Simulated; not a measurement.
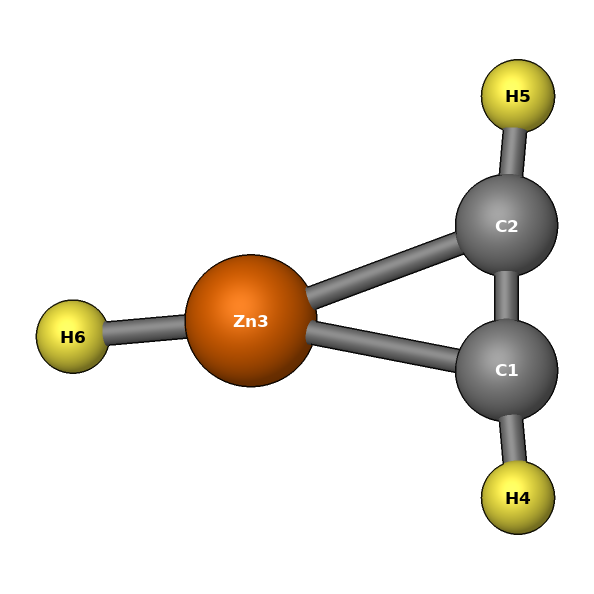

The questions are on Mulliken charges. Charge +1, singlet. The computed structure is the end point of a PBE0-D4/def2-TZVP optimisation. No frequency run is at hand to confirm it as a minimum. Properties computed with RKS PBE0-D4/def2-TZVP.

Give the Mulliken charges atom by atom.

```tsv
atom	value (e)
C1	−0.05
C2	−0.05
Zn3	0.44
H4	0.29
H5	0.29
H6	0.09
```

Mulliken values depend strongly on the basis set and can even reverse the polarity of a bond.

The PBE0-D4/def2-TZVP run behind this (6 atoms in its input) took 14 s of wall time on 2 threads of Arm Neoverse V2. The host was shared, so the time is rough. The program was a development build.
